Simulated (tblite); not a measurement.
# C₆H₁₂ClFSi: frequency calculation

- system: C₆H₁₂ClFSi
- method: GFN2-xTB harmonic vibrations, gas phase (tblite 0.8.0)

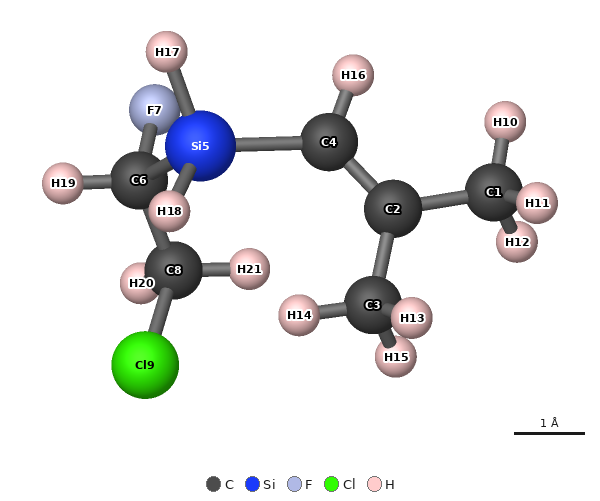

The structure (ball-and-stick view, seen at a tilt; atoms are numbered from 1 in the order of the input).

**Key numbers**

| quantity | value |
| --- | --- |
| outcome | converged |
| total energy | −814.9454 eV |
| zero-point energy | 100.9070 kcal/mol |
| hardware | 1 CPU thread, shared host |
| wall time | 0.9 s |
| peak memory | 0.18 GiB |

**Input**
```
{"job": {"kind": "ir", "xc": "GFN2-xTB", "basis": "xTB"}, "charge": 0, "multiplicity": 1}
C      2.784827    -0.412760    -0.542079
C      1.440049    -0.402598     0.123252
C      0.842951    -1.761384     0.307798
C      0.856275     0.732346     0.509928
Si    -0.799151     0.997680     1.348856
C     -2.106809     1.303042    -0.045396
F     -1.769197     2.482347    -0.703788
C     -2.174155     0.215488    -1.102136
Cl    -2.760203    -1.281249    -0.361946
H      3.176990     0.592936    -0.667279
H      3.490924    -0.991807     0.052673
H      2.717750    -0.885734    -1.521564
H      1.486922    -2.366058     0.946129
H     -0.144754    -1.712357     0.753028
H      0.768367    -2.271264    -0.652539
H      1.401685     1.650632     0.315263
H     -0.768183     2.246815     2.113084
H     -1.297725    -0.095587     2.183646
H     -3.107152     1.479391     0.364910
H     -2.864018     0.479073    -1.906801
H     -1.184314     0.017990    -1.515513
```

The first line tells a small driver script what to run in tblite; the rest is the geometry in Å.

Command:
```bash
OMP_NUM_THREADS=1 python <driver script> task.json out
```

**Log**
```
mode    cm-1     km/mol
  1      18.8      0.01
  2      51.7      0.17
  3      61.4      0.76
  4      76.9      1.37
  5      87.4      3.61
  6     137.5      1.41
  7     150.5      4.04
  8     204.8      0.49
  9     219.8      6.47
 10     274.9     12.02
 11     336.4      7.06
 12     364.8      5.74
 13     399.1      4.26
 14     422.5     17.79
 15     445.1      2.03
 16     515.1     93.36
 17     575.4     13.86
 18     615.9      3.32
 19     706.2    212.37
 20     765.6     45.47
 21     769.4     25.10
 22     786.0    177.64
 23     799.8    131.15
 24     912.3      7.38
 25     923.8     15.27
 26     968.6      0.62
 27     983.6      1.46
 28    1005.7     54.49
 29    1071.0      9.10
 30    1076.1      7.34
 31    1080.2      4.79
 32    1097.2      1.98
 33    1174.6     20.06
 34    1233.8      7.09
 35    1252.8     21.22
 36    1296.4      0.17
 37    1318.1      8.09
 38    1398.9     11.52
 39    1408.8      9.71
 40    1447.1      4.17
 41    1468.4      2.79
 42    1474.6      2.64
 43    1481.7     12.10
 44    1483.9     22.78
 45    1685.9    136.18
 46    2257.1    449.93
 47    2269.8    145.30
 48    2921.7     31.98
 49    2961.5      9.45
 50    2981.7      6.12
 51    2998.0      0.09
 52    3001.3     45.84
 53    3010.2     22.09
 54    3011.7      8.65
 55    3017.8     49.95
 56    3048.6     31.68
 57    3077.5     22.96
```

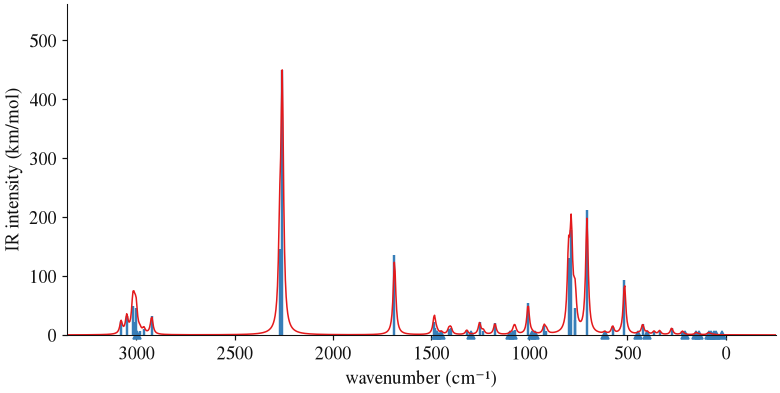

Harmonic infrared spectrum, unscaled: sticks (degenerate modes added up, dark ones marked on the axis) with a Lorentzian envelope of 16 cm⁻¹ full width, scaled to the tallest stick. 57 modes from 19 to 3078 cm⁻¹, none imaginary. The strongest line is at 2257 cm⁻¹ (450 km/mol).

Hardware: one thread of Arm Neoverse V2. The machine was shared with other jobs.
